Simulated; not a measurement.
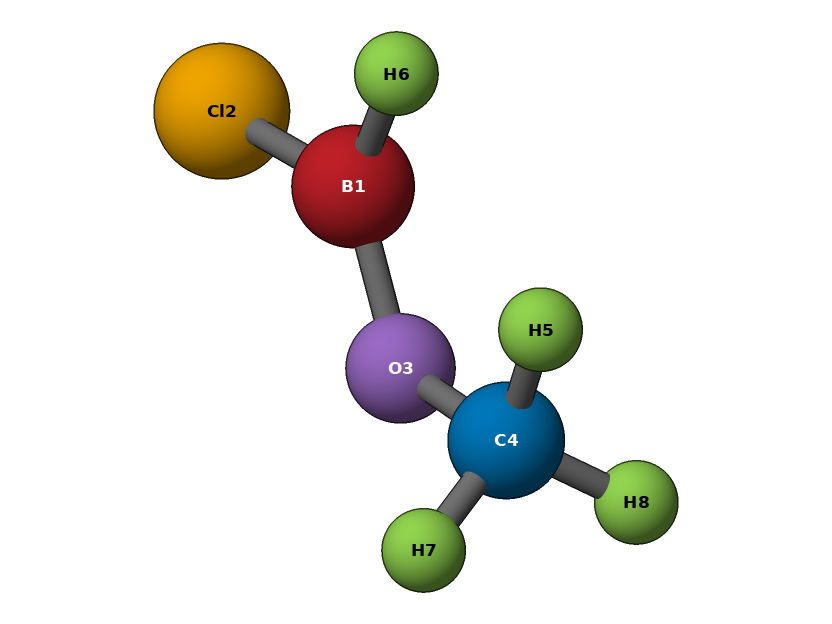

The questions are on Mulliken charges. Computed geometry: PBE0-D4/def2-TZVP optimisation. Properties computed with RKS PBE0-D4/def2-TZVP.

Give the Mulliken charges atom by atom.

| atom | value (e) |
| --- | --- |
| B1 | 0.14 |
| Cl2 | −0.16 |
| O3 | −0.19 |
| C4 | −0.19 |
| H5 | 0.12 |
| H6 | 0.00 |
| H7 | 0.14 |
| H8 | 0.14 |

Mulliken values depend strongly on the basis set and can even reverse the polarity of a bond.

The PBE0-D4/def2-TZVP vibrational analysis behind this (8 atoms in its input) took 1.7 min on 2 threads of Arm Neoverse V1. The host was shared, and the program was a development build.
